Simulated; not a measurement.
**Squeezing and shearing rock-salt LiCl, displaced supercell (64 atoms)**

Aim: relax rock-salt LiCl, displaced supercell (64 atoms), then change its volume and shape to read moduli from the stress.

Calculated with an electronic-structure code; Kohn-Sham DFT, PBE, PAW (set soft_2), plane waves.

## Step 1: Set-up

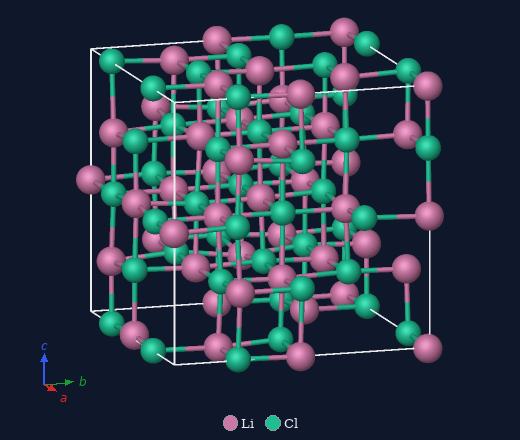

The starting structure, seen slightly off an axis (lithium pink, chlorine teal). Some periodic images of atoms are drawn too.

The cell holds 64 atoms: 32 Li and 32 Cl. Its edges and angles: a = 10.074 Å, b = 10.074 Å, c = 10.074 Å, α = 90.0°, β = 90.0°, γ = 90.0°. It derives from LiCl (rock-salt), repeated 2×2×2. Rock-salt LiCl (a = 5.14 Å), 2 x 2 x 2 conventional cells, isotropic strain -2 %; every coordinate displaced by a Gaussian of 0.07 Å.

Limits known from the start: Only the Γ point is sampled.

## Step 2: Single point at the start

The forces at the start show how far the geometry lies from a minimum of this functional.

File input.yaml:

```yaml
crystal:
  lattice:
    - [10.0744, 0.0, 0.0]
    - [0.0, 10.0744, 0.0]
    - [0.0, 0.0, 10.0744]
  atoms:
    - { symbol: Li, position: [0.99794, 0.99374, 0.99609] }
    - { symbol: Cl, position: [0.24712, 0.00081, 0.00325] }
    - { symbol: Li, position: [0.99761, 0.25844, 0.2562] }
    - { symbol: Cl, position: [0.25445, 0.2504, 0.26151] }
    - { symbol: Li, position: [0.24919, 0.99811, 0.24181] }
    - { symbol: Cl, position: [0.00789, 0.99165, 0.25277] }
    - { symbol: Li, position: [0.24683, 0.24552, 0.99023] }
    - { symbol: Cl, position: [0.99103, 0.25206, 0.00221] }
    - { symbol: Li, position: [0.00231, 0.99814, 0.50155] }
    - { symbol: Cl, position: [0.2573, 0.00509, 0.49942] }
    - { symbol: Li, position: [0.99929, 0.25467, 0.76312] }
    - { symbol: Cl, position: [0.25718, 0.23712, 0.74583] }
    - { symbol: Li, position: [0.25953, 0.00443, 0.73292] }
    - { symbol: Cl, position: [0.99793, 0.99532, 0.76041] }
    - { symbol: Li, position: [0.24807, 0.24266, 0.49586] }
    - { symbol: Cl, position: [0.00122, 0.24577, 0.5091] }
    - { symbol: Li, position: [0.99942, 0.49429, 0.99875] }
    - { symbol: Cl, position: [0.24402, 0.49919, 0.99047] }
    - { symbol: Li, position: [0.00943, 0.74458, 0.2447] }
    - { symbol: Cl, position: [0.2494, 0.75671, 0.25333] }
    - { symbol: Li, position: [0.26477, 0.50424, 0.23315] }
    - { symbol: Cl, position: [0.99903, 0.50084, 0.25711] }
    - { symbol: Li, position: [0.26805, 0.74947, 0.01051] }
    - { symbol: Cl, position: [0.00686, 0.74502, 0.99673] }
    - { symbol: Li, position: [0.00639, 0.49064, 0.4999] }
    - { symbol: Cl, position: [0.24637, 0.506, 0.49862] }
    - { symbol: Li, position: [0.01814, 0.74601, 0.76134] }
    - { symbol: Cl, position: [0.25322, 0.7447, 0.75672] }
    - { symbol: Li, position: [0.24685, 0.50149, 0.74738] }
    - { symbol: Cl, position: [0.00049, 0.50229, 0.74257] }
    - { symbol: Li, position: [0.25885, 0.755, 0.49868] }
    - { symbol: Cl, position: [0.00105, 0.74425, 0.51048] }
    - { symbol: Li, position: [0.49179, 0.00941, 0.00909] }
    - { symbol: Cl, position: [0.74808, 0.9992, 0.00269] }
    - { symbol: Li, position: [0.50222, 0.24556, 0.2524] }
    - { symbol: Cl, position: [0.75864, 0.26156, 0.25149] }
    - { symbol: Li, position: [0.74289, 0.99331, 0.24755] }
    - { symbol: Cl, position: [0.50245, 0.00721, 0.2599] }
    - { symbol: Li, position: [0.74737, 0.2539, 0.99855] }
    - { symbol: Cl, position: [0.5038, 0.2574, 0.99367] }
    - { symbol: Li, position: [0.50284, 0.01332, 0.51291] }
    - { symbol: Cl, position: [0.75746, 0.00419, 0.4969] }
    - { symbol: Li, position: [0.48389, 0.26993, 0.74865] }
    - { symbol: Cl, position: [0.7617, 0.24879, 0.75671] }
    - { symbol: Li, position: [0.75212, 0.99482, 0.76086] }
    - { symbol: Cl, position: [0.50081, 0.0103, 0.74949] }
    - { symbol: Li, position: [0.75781, 0.24921, 0.49813] }
    - { symbol: Cl, position: [0.49752, 0.25099, 0.49524] }
    - { symbol: Li, position: [0.49608, 0.4986, 0.98466] }
    - { symbol: Cl, position: [0.75014, 0.49736, 0.01312] }
    - { symbol: Li, position: [0.48971, 0.75332, 0.25011] }
    - { symbol: Cl, position: [0.73928, 0.76695, 0.2513] }
    - { symbol: Li, position: [0.7563, 0.50173, 0.24514] }
    - { symbol: Cl, position: [0.50416, 0.51136, 0.26056] }
    - { symbol: Li, position: [0.74784, 0.75065, 0.99337] }
    - { symbol: Cl, position: [0.49975, 0.75348, 0.99042] }
    - { symbol: Li, position: [0.49854, 0.50199, 0.49997] }
    - { symbol: Cl, position: [0.7491, 0.50598, 0.49457] }
    - { symbol: Li, position: [0.4976, 0.75481, 0.756] }
    - { symbol: Cl, position: [0.74484, 0.75884, 0.75552] }
    - { symbol: Li, position: [0.7524, 0.50485, 0.75752] }
    - { symbol: Cl, position: [0.50405, 0.49464, 0.75395] }
    - { symbol: Li, position: [0.75267, 0.75213, 0.49531] }
    - { symbol: Cl, position: [0.49782, 0.74781, 0.50974] }
kpoints:
  mp_grid: { grid: [1, 1, 1] }
hamiltonian:
  xc: pbe
scf:
  occupations: { method: fixed }
output:
  forces: true
```

Run with:

```bash
> dft run input.yaml --threads 4 --pin off --max-ram 8192MiB --backend cpu --events-out ev --progress --plain --runs-dir out
```

Numbers of over 12 decimals in the logs are rounded to 6 here.

What it wrote:

```text
Engine: dft, aarch64-unknown-linux-gnu
Pseudopotentials: kind: paw
Pseudopotential: Li, paw, valence charge 3, recommended cutoff 420 eV (normal), Li.paw
Pseudopotential: Cl, paw, valence charge 7, recommended cutoff 420 eV (normal), Cl.paw
[... 5 lines on functional and potentials left out ...]
Crystal: 64 atoms, lattice volume = 1022.486 Å³
Basis set: ecut = 420 eV, 20005 PW (Γ), exchange–correlation on 144×144×144 points (8 copies of the dense FFT grid, shifted against one another)
Bands: 224, of which v1, the nominal top of the filled ones, is band 160 counted from 1 (159 counted from 0)
Symmetry: 1 space group operations
Space group: P1 (ITA 1), of the structure as read, at distance tolerance 1.0e-4 Å
k-points: 1
[... 5 lines on functional and potentials left out ...]
Initial density: superposition of atomic densities (neutral atoms: chi_scale 0, normalization atom), corrected by the library's trained network
Initial wavefunctions: pseudopotential atomic-orbital guess
Functional: x = pbe(κ = 0.804, μ = 0.219515), c = pbe(β = 0.066725)
SCF iter   1: F=—  HF=-41208.613233 eV  |F-HF|=—  |Δ(HF+E_count)|=         —  Δρ=6.14e-4  dr2=6.66e-3  ethr=1.77e-3  ⟨swp⟩=6.0  Hψ=673  notcnv=0  defer=59
preconditioner: auto → Resta (q_TF=auto, 2.248 Å⁻¹)  ε∞=2.8  [insulator: Δε(μ)=6.506 eV  Ē_g=13.709 eV  n_scr=178 (ndim 8)  ℏωp=18.6 eV  f_vac=0.000  ε∞_Penn≈2.8]
SCF iter   2: F=—  HF=-41208.608439 eV  |F-HF|=—  |Δ(HF+E_count)|=   4.79e-3  Δρ=2.23e-4  dr2=9.99e-4  ethr=2.08e-6  ⟨swp⟩=4.0  Hψ=364  notcnv=0  defer=62
SCF iter   3: F=—  HF=-41208.607676 eV  |F-HF|=—  |Δ(HF+E_count)|=   7.63e-4  Δρ=6.95e-5  dr2=8.14e-5  ethr=3.12e-7  ⟨swp⟩=2.0  Hψ=262  notcnv=0  defer=44
automatic band count: iteration 3 solves 206 bands in place of 224: the levels show a gap, and the empty bands left out lie too high to hold charge; the band table lists the bands solved (type scf.n_extra_bands for more)
SCF iter   4: F=—  HF=-41208.608544 eV  |F-HF|=—  |Δ(HF+E_count)|=   8.68e-4  Δρ=1.82e-5  dr2=3.03e-6  ethr=2.54e-8  ⟨swp⟩=2.0  Hψ=326  notcnv=0  defer=44
SCF iter   5: F=—  HF=-41208.608546 eV  |F-HF|=—  |Δ(HF+E_count)|=   1.95e-6  Δρ=4.89e-6  dr2=1.81e-7  ethr=9.47e-10  ⟨swp⟩=2.0  Hψ=291  notcnv=0  defer=44
SCF iter   6: F=-41208.608546 eV  HF=-41208.608546 eV  |F-HF|=3.87e-9  |Δ(HF+E_count)|=   1.73e-7  Δρ=1.01e-6  dr2=1.42e-8  ethr=3.13e-11  ⟨swp⟩=4.0  Hψ=554  notcnv=0
SCF 1 converged in 6 iterations: F = -41208.608546 eV  dr2 = 1.42e-8
  greatest PAW one-centre occupation: 1.000 electrons in one spin orbital (limit 2), on the Li atom at site 42 (counted from 0), in its partial waves of l = 0
SCF converged after 6 iterations
Free energy (F): -41208.608546 eV
Harris-Foulkes:  -41208.608546 eV  (|F-HF|=3.87e-9)
Internal energy: -41208.608546 eV  (E = F + TS)
E sigma→0 (E₀):  -41208.608546 eV
Fermi energy:    2.280841 eV
--- Per-component energies (eV) ---
  E_band       = -3169.509408
  E_kinetic    = 5911.239858
  E_local      = -10111.600732  (includes V_loc(G=0)·N_el)
  E_nonlocal   = -148.318896
  E_hartree    = 2944.399789
  E_xc         = -3808.594560
  E_vxc        = -4396.877992  (∫ρ·V_xc dr)
  E_paw        = -21775.268072  (= ΣΔE_a)
  E_vpaw       = -312.753702  (= ΣTr[D̂ρ^β])
  E_aug_tail   = 0.003356  (compensation charges beyond the density's cutoff)
  E_ewald      = -14220.469289
  E_smearing   = -0.000000  (= −TS)
  E_closure    = 0.000000  (closes the sum)
  Σ components = -41208.608546   (vs F -41208.608546, Δ=0.00e0)
--- Forces (eV/Å), atoms counted from 1 ---
  atom   1  Li    -0.02063961     0.02637481     0.16209384
  atom   2  Cl     0.19531220     0.07199496    -0.06518757
  atom   3  Li     0.10520160    -0.16080273    -0.00656172
  atom   4  Cl    -0.15303396     0.14946889    -0.57020415
  atom   5  Li    -0.03161534     0.18122220     0.14571724
  atom   6  Cl    -0.17399831     0.21136212    -0.07574723
  atom   7  Li    -0.00565383    -0.00388794     0.15009906
  atom   8  Cl     0.48280876    -0.04545610     0.11068837
  atom   9  Li    -0.04991105    -0.10303151     0.01108891
  atom  10  Cl    -0.21662173    -0.34063466    -0.02680872
  atom  11  Li    -0.02978078    -0.11191207    -0.17950276
  atom  12  Cl    -0.47690265     0.52869419     0.17763927
  atom  13  Li    -0.10836718    -0.23895548     0.23797816
  atom  14  Cl     0.23319450     0.07714809    -0.26101773
[...]
atom  63  Li     0.02238346     0.00444022     0.06062597
  atom  64  Cl     0.06253354     0.20245709    -0.08184971
  max |Σ_I F_I| component: 1.75e-4 eV/Å
```

Elapsed: 4.5 s, on 4 threads of Arm Neoverse V1, shared host; peak memory 0.93 GiB; 15 s of CPU time.

In the SCF lines HF is the Harris–Foulkes energy and dr2 the Hartree energy of the density residual, in eV; the loop may stop once dr2 is under the threshold and the program's other checks hold. Hψ counts applications of the Hamiltonian.

The r.m.s. force at the start is 0.20 eV/Å.

## Step 3: Cell and atoms relaxed

Cell and atoms are freed together, to release stress as well as forces.

File input.yaml:

```yaml
crystal:
  lattice:
    - [10.0744, 0.0, 0.0]
    - [0.0, 10.0744, 0.0]
    - [0.0, 0.0, 10.0744]
  atoms:
    [... the 64 atom lines of step 2 ...]
kpoints:
  mp_grid: { grid: [1, 1, 1] }
hamiltonian:
  xc: pbe
scf:
  occupations: { method: fixed }
output:
  forces: true
relax:
  f_tol: 0.05
  max_steps: 150
  cell: {}
```

What it wrote:

```text
[...]
Crystal: 64 atoms, lattice volume = 1022.486 Å³
Basis set: ecut = 420 eV, 20005 PW (Γ), exchange–correlation on 144×144×144 points (8 copies of the dense FFT grid, shifted against one another)
Bands: 224, of which v1, the nominal top of the filled ones, is band 160 counted from 1 (159 counted from 0)
Symmetry: 1 space group operations
[...]
k-points: 1
[...]
SCF iter   1: F=—  HF=-41208.613233 eV  |F-HF|=—  |Δ(HF+E_count)|=         —  Δρ=6.14e-4  dr2=6.66e-3  ethr=1.77e-3  ⟨swp⟩=6.0  Hψ=673  notcnv=0  defer=59
[...]
SCF iter   6: F=-41208.608546 eV  HF=-41208.608546 eV  |F-HF|=3.86e-9  |Δ(HF+E_count)|=   1.73e-7  Δρ=1.01e-6  dr2=1.42e-8  ethr=3.13e-11  ⟨swp⟩=4.0  Hψ=554  notcnv=0
SCF 1 converged in 6 iterations: F = -41208.608546 eV  dr2 = 1.42e-8
[...]
relax step   1: F+E_penalty+E_count = -41208.60854596 eV  Δ(F+E_penalty+E_count) = +0.000e0 eV  max|allowed force component| = 6.023e-1 eV/Å  Δτ_max = 0.0000 Å  P = +3.248 GPa  Ω = 1022.486 Å³  (6 SCF iters, dr2 threshold 1.00e-7 eV, accepted)
[...]
relax step   2: F+E_penalty+E_count = -41209.87183814 eV  Δ(F+E_penalty+E_count) = -1.263e0 eV  max|allowed force component| = 3.278e-1 eV/Å  Δτ_max = 0.1930 Å  P = +0.737 GPa  Ω = 1083.747 Å³  energy of the carried Pulay correction = -1.003e-3 eV  (5 SCF iters, dr2 threshold 6.40e-6 eV, accepted)
[...]
relax step   3: F+E_penalty+E_count = -41210.29172765 eV  Δ(F+E_penalty+E_count) = -4.199e-1 eV  max|allowed force component| = 2.719e-2 eV/Å  Δτ_max = 0.2000 Å  P = +0.011 GPa  Ω = 1100.526 Å³  energy of the carried Pulay correction = -1.268e-3 eV  (6 SCF iters, dr2 threshold 6.40e-6 eV, accepted)
[...]
relax step   4: F+E_penalty+E_count = -41210.29372900 eV  Δ(F+E_penalty+E_count) = -2.001e-3 eV  max|allowed force component| = 2.717e-2 eV/Å  Δτ_max = 0.0000 Å  P = +0.014 GPa  Ω = 1100.526 Å³  stress off target by 1.59e-2 GPa  SCF on the basis re-selected at this cell (its energy is not comparable with the rows above)  (5 SCF iters)
basis re-selected at this cell: Δ(F+E_penalty+E_count) = -2.001e-3 eV, ΔP = +0.003 GPa vs the last step (what re-selecting the basis moved, of the pressure what is left beyond the Pulay correction that the steps carried, after the strain that the cell walked since its last selection, [...]
SCF converged after 5 iterations
Free energy (F): -41210.293729 eV
[...]
Internal energy: -41210.293729 eV  (E = F + TS)
E sigma→0 (E₀):  -41210.293729 eV
Fermi energy:    1.553292 eV
[...]
Σ components = -41210.293729   (vs F -41210.293729, Δ=0.00e0)
--- Forces (eV/Å), atoms counted from 1 ---
  atom   1  Li    -0.00118040     0.00409005     0.00867514
  atom   2  Cl    -0.00314801    -0.00168728    -0.00645124
  atom   3  Li     0.01197183    -0.00385473     0.00089095
  atom   4  Cl     0.00023047    -0.00150733    -0.00439910
[...]
atom  64  Cl     0.00478946    -0.00073141    -0.00314303
  max |Σ_I F_I| component: 1.26e-3 eV/Å
--- Stress (GPa, compression-positive) ---
        0.015231      -0.000493      -0.000771
       -0.000493       0.012890      -0.000908
       -0.000771      -0.000908       0.014939
  P = ⅓ Tr σ = 0.0144 GPa (0.144 kbar)
--- Relaxed structure (3 steps of the walk, 3 accepted, 1 SCFs on fresh bases) ---
  F+E_penalty+E_count = -41210.29372900 eV   max|allowed force component| = 2.717e-2 eV/Å   (the final SCF, on the basis selected at the relaxed cell)
  cell:  # Å, volume = 1100.5256 Å³
    - [10.324042, 9.872790869034503e-5, 0.000148522]
    - [9.872790869034503e-5, 10.325294, 0.000180273]
    - [0.000148522, 0.000180273, 10.323999]
  atoms:
    - { symbol: Li, position: [1.001353, 1.000789, 1.000091] }
    - { symbol: Cl, position: [0.251372, 0.00149583, 0.00117163] }
    - { symbol: Li, position: [0.999528, 0.251484, 0.250866] }
    - { symbol: Cl, position: [0.251004, 0.251183, 0.251219] }
[...]
- { symbol: Cl, position: [0.501119, 0.751377, 0.501406] }
```

Wall time 17 s (4 threads); peak memory 0.97 GiB; 63 s of CPU time.

The relaxation converged after 3 steps, with a largest force component of 0.027 eV/Å.

(Continued in part 2 of 3.)

[Logs are printed without paths, hosts, clocks, repeated set-up lines and the standing remarks that a program may print on its own settings, such as how far it seeks lower states.]

[Hosts, paths, dates, database ids (printed as entryN), source tags and the programs' standing remarks are cut or masked in the printed files.]
